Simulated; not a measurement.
The input:

```
crystal:
  lattice:
    - [0.0, 2.8256976211, 2.8256976211]
    - [2.8256976211, 0.0, 2.8256976211]
    - [2.8256976211, 2.8256976211, 0.0]
  atoms:
    - { symbol: Th, position: [0.5, 0.5, 0.5] }
    - { symbol: S, position: [0.0, 0.0, 0.0] }
basis:
  ecutwfc: 420
  ecutrho_ratio: 4
kpoints:
  mp_grid: { grid: [10, 10, 10] }
  band_path:
    path:
      - [[0.0, 0.0, 0.0], [0.5, 0.0, 0.5], [0.625, 0.25, 0.625]]
      - [[0.375, 0.375, 0.75], [0.0, 0.0, 0.0], [0.5, 0.5, 0.5], [0.5, 0.25, 0.75], [0.5, 0.0, 0.5]]
    npoints: 14
hamiltonian:
  xc: pbesol
scf:
  occupations: { method: gaussian, width: 0.05 }
  n_extra_bands: 12
output:
  forces: true
  stress: true
  eigenvalues: true
  populations: true
  hubbard: { sites: [{ species: Th, l: f }] }
  dos: { projected: true, de: 0.02, nscf_kmesh: { grid: [15, 15, 15] } }
  bader: false
  write_density: true
  write_potential: true
  elf: true
  volumetric_format: npy
```

Command:
```bash
dft run input.yaml --threads 4 --pin off --max-ram 4096MiB --backend cpu --events-out ev --progress --plain --runs-dir out
```

Predict the main features of the density of states.

It is a metal. The density of states at the Fermi level is about 1.2 per eV and cell (mean within 0.25 eV), or 0.59 per atom. By projected weight, the states within 0.3 eV of the Fermi level are Th almost alone. The tallest peak in the window is at 2.5 eV; by projected weight it is Th almost alone.

Spin-orbit coupling is left out, which matters for Th.

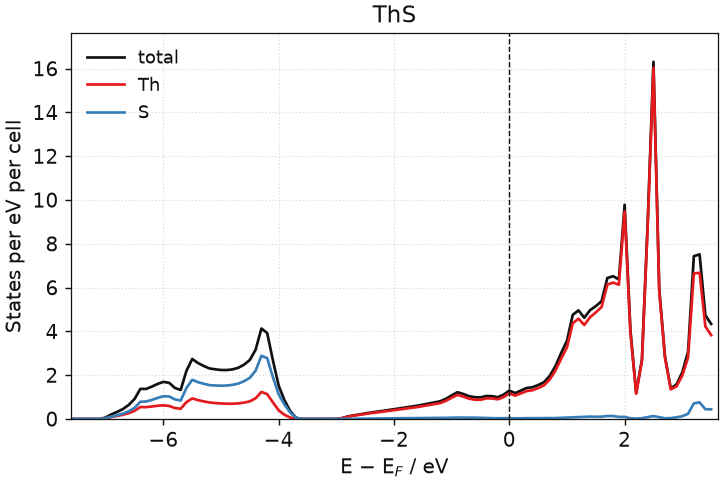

Density of states. Energies are counted from the Fermi level. The partial curves are projected on Löwdin-orthogonalised atomic shells.

Timing: a run of the PBEsol single point behind this (2 atoms in its input) needed 4.1 s on 4 threads (processor not recorded). The program was a development build.
